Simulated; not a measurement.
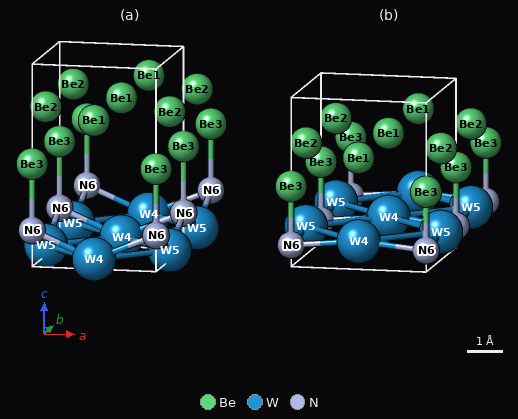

The structure of solid Be$_{3}$W$_{2}$N (a generated structure, set up in P4mm) (coarse preliminary run) before (left) and after (right) a relaxation, at one scale.

Style: ball-and-stick. Shown: the cell of the calculation, repeated 1 × 2 × 1 with one cell outlined, slightly off an axis.

These are results of an electronic-structure code, DFT PBE, scalar-relativistic, plane waves, PAW, not measurements.

The input:
```yaml
crystal:
  lattice:
    - [3.66494059, 0.0, 0.0]
    - [0.0, 3.66494059, 0.0]
    - [0.0, 0.0, 5.946471]
  atoms:
    - { symbol: Be, position: [0.5, 0.0, 0.73424315] }
    - { symbol: Be, position: [0.0, 0.5, 0.73424315] }
    - { symbol: Be, position: [0.0, 0.0, 0.50706483] }
    - { symbol: W, position: [0.5, 0.0, 0.04951291] }
    - { symbol: W, position: [0.0, 0.5, 0.04951291] }
    - { symbol: "N", position: [0.0, 0.0, 0.17870853] }
basis:
  ecutwfc: 420
kpoints:
  mp_grid: { grid: [6, 6, 4] }
hamiltonian:
  xc: pbe
scf:
  occupations: { method: gaussian, width: 0.1 }
  lower_state_search: "off"
output:
  forces: true
  stress: true
  eigenvalues: true
relax:
  adjacent_minimum: "off"
  f_tol: 0.04
  max_steps: 70
  cell: { stress_tol: 0.4 }
```

Run as
```bash
dft run input.yaml --threads 1 --pin off --max-ram 2560MiB --backend cpu --events-out ev --progress --plain --runs-dir out
```

Describe what moved and what it gained.

Answer. The largest moves relative to the cell, 0.58 Å, are those of W4 and W5. W4 goes along +c. Largest moves by element: W 0.58 Å, Be 0.37 Å, N 0.25 Å. The drawn cell changes as follows: a = b 3.665 → 3.991 Å (+8.9 %), c 5.946 → 4.966 Å (−16.5 %); the volume changes by −0.9 %. Some distances before and after: Be1–W4 4.072 → 2.455 Å, Be3–W4 3.280 → 2.518 Å, Be1–W4 (another image) 1.875 → 2.511 Å, W4–W5 2.592 → 2.822 Å. Among the angles between lasting bonds that change: W4–N6–W4 134.5° → 169.3°, Be3–N6–W4 112.7° → 84.7°, W4–N6–W5 81.4° → 89.5°. The space group stays P4mm (No. 99). After 7 accepted moves (9 points after the start) the energy has fallen by 5.363 eV per cell of the calculation. The largest force component goes from 7.4 to 0.029 eV/Å. The pressure goes from 30.61 to 0.17 GPa. The line search rejected the trial step at point 6 of the run, counted from 0. At 1 point the geometry stayed and the basis and grid were re-selected for the new cell (energy shift of 16.8 meV per cell of the calculation at most each time).

Run time: the PBE cell relaxation behind this (6 atoms in its input) took 40 s of wall time on one thread of Intel Xeon Platinum 8488C (Sapphire Rapids), with a peak memory of 0.42 GiB. The host was shared with other jobs. The program was a development build.
